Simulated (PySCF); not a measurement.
C$_{3}$H$_{9}$O$_{2}$PSi$_{2}$ (SMILES CC(=O)C(=O)[SiH2][SiH2]P)

The calculation's input:

```
{"job": {"kind": "uv", "xc": "B3LYP", "basis": "def2-SVPD", "nstates": 8, "ntriplets": 3}, "charge": 0, "multiplicity": 1}
C     -2.644719     0.701633     0.753239
C     -1.274658     0.186785     0.454743
O     -0.791510    -0.825157     0.920405
C     -0.481826     0.956509    -0.568866
O     -0.381209     2.162077    -0.569981
Si     0.504162    -0.264358    -1.681311
Si     1.845827    -1.423002    -0.155786
P      2.555609    -0.257737     1.624079
H     -2.571435     1.759214     1.004047
H     -3.254082     0.621239    -0.146464
H     -3.107819     0.141481     1.561372
H     -0.530029    -1.094458    -2.310049
H      1.111425     0.573377    -2.717746
H      1.228276    -2.649962     0.344983
H      3.084183    -1.828213    -0.851626
H      3.250166     0.688135     0.886597
H      1.450642     0.564466     1.741377
```

Launched as:

```sh
OMP_NUM_THREADS=1 python probes_run.py task.json out
```

Geometry: GFN2-xTB.

Computed with B3LYP/def2-SVPD, SCF density, gas phase (PySCF).

**What will maps of the electron density and electron localisation function show?**

C–O (1.21 Å): ρ at the midpoint is about 3.3 e/Å³; the ELF peaks at about 0.90 between the atoms (a multiple bond).
C–C (1.49 Å): ρ is about 1.8 e/Å³ halfway; the ELF peaks at about 0.95 between the atoms (localised, covalent bonding).
C–H (1.09 Å): the density is about 2 e/Å³ at the midpoint; the ELF climbs to about 1 towards the hydrogen, as it does in any bond to H (a covalent bond by its length).

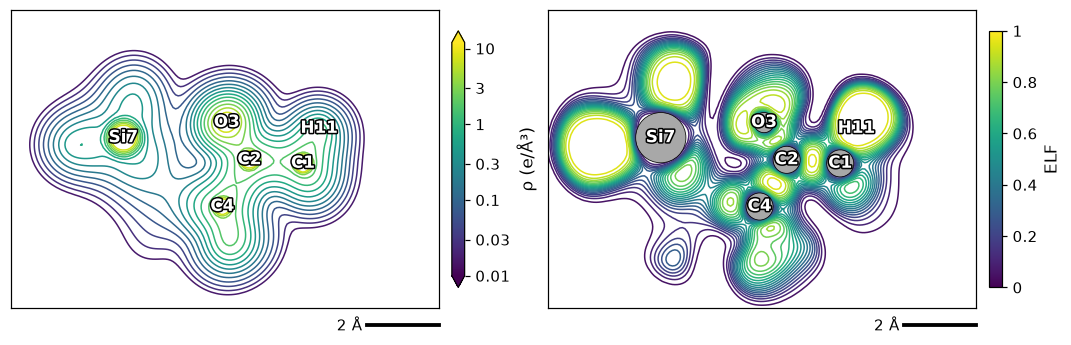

Computed electron density and electron localisation function on the plane of atoms C1, C2 and O3, in this order. Grey discs cover the atomic cores in the ELF map. 

The TDDFT B3LYP/def2-SVPD run behind this (17 atoms in its input) took 78 s of wall time on one thread of Arm Neoverse V1, with a peak memory of 0.97 GiB. The host was shared with other jobs, which can slow a run.
